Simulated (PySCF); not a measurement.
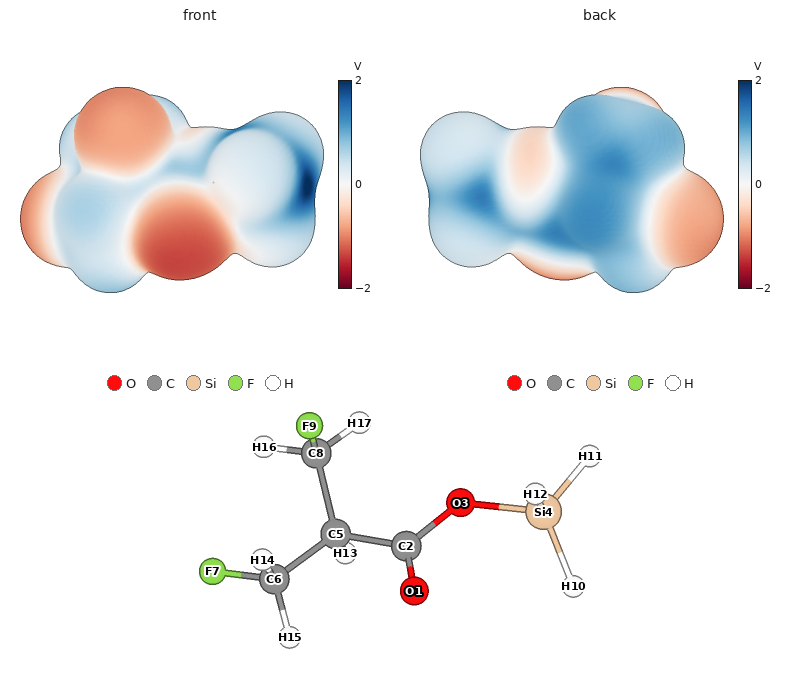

The picture shows: C4H8F2O2Si (SMILES O=C(O[SiH3])C(CF)CF). The electrostatic potential painted on the density surface at 0.002 e/bohr³, seen from the front and from behind; the colour scale runs from red (negative) to blue (positive). The bare structure is drawn below in the same view.

Geometry: PBE0-D3(BJ)/def2-SVP.

These are results of PBE0/pcSseg-1, SCF density, gas phase, non-relativistic in PySCF 2.14.0, not measurements.

Input

```
{"job": {"kind": "nmr", "xc": "PBE0", "basis": "pcSseg-1"}, "charge": 0, "multiplicity": 1}
O      1.033606    -0.850739     1.137645
C      0.549979    -0.320948     0.168247
O      1.266525     0.441321    -0.656704
Si     2.930526     0.673751    -0.269064
C     -0.896055    -0.458028    -0.246034
C     -1.683874    -1.207235     0.814123
F     -2.963961    -1.409711     0.357815
C     -1.514156     0.889182    -0.570067
F     -1.432822     1.701740     0.535598
H      3.642183    -0.630449    -0.296367
H      3.398696     1.551588    -1.372424
H      3.055884     1.355239     1.044287
H     -0.902620    -1.050885    -1.179213
H     -1.723026    -0.616930     1.743136
H     -1.217625    -2.178872     1.034328
H     -2.574747     0.753281    -0.833656
H     -0.979934     1.370014    -1.403591
```

Command:

```sh
OMP_NUM_THREADS=1 python probes_run.py task.json out
```

Describe the electrostatic potential map.

The most negative region (about −1.3 V, or −30 kcal/mol for a unit charge) lies over O1, the most positive (about +1.9 V, or +44 kcal/mol for a unit charge) over Si4. O1 is a likely acceptor of a hydrogen bond.

What dipole moment does the calculation give?

Its dipole moment is 2.54 D.

A run of the PBE0/pcSseg-1 NMR shielding calculation behind this (17 atoms in its input) took 45 s (wall time) on one thread of Arm Neoverse V1, with a peak memory of 1 GiB. The host was shared with other jobs, which can slow a run.
